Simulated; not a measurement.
# Band structures of Ga₂S₃ and Ga₂Se₃

Ga₂S₃ and Ga₂Se₃ in single layers of one structure, both from a PBE calculation with spin–orbit coupling by the program. They differ in one element alone, S and Se, which stand in one column of the periodic table. Each panel has its zero at its own valence-band top.

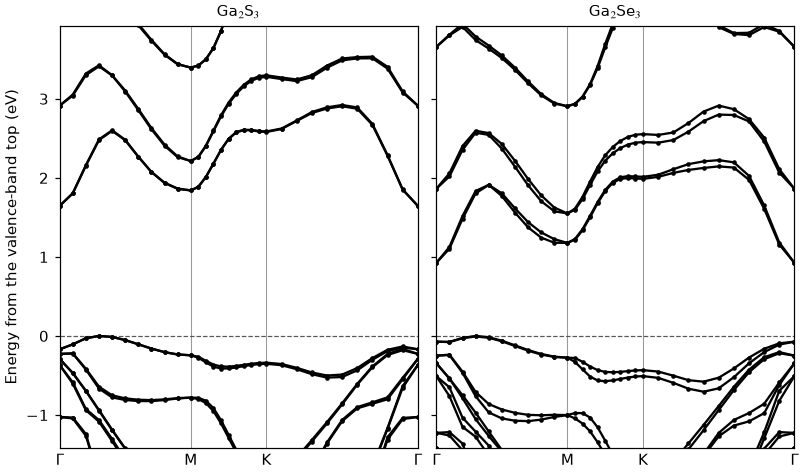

| compound | a (Å) | gap on the path (eV) | kind | valence top | conduction bottom |
| --- | --- | --- | --- | --- | --- |
| Ga₂S₃ | 3.65 | 1.65 | indirect | between Γ and M (about 30 % of the way from Γ) | Γ |
| Ga₂Se₃ | 3.84 | 0.92 | indirect | between Γ and M (about 30 % of the way from Γ) | Γ |

From Ga₂S₃ to Ga₂Se₃ the gap falls, from 1.65 to 0.92 eV. Both gaps are indirect on this path. Spin–orbit coupling is included.

Wall times of the underlying runs (SCF and bands, PBE, spin-orbit, 5 atoms, k-mesh 9×9×1, cutoff 420 eV), on shared hosts:

| formula | hardware | wall time |
| --- | --- | --- |
| Ga2S3 | 4 threads of Arm Neoverse V2 | 62 s |
| Ga2Se3 | 4 threads of Arm Neoverse V1 | 2.1 min |
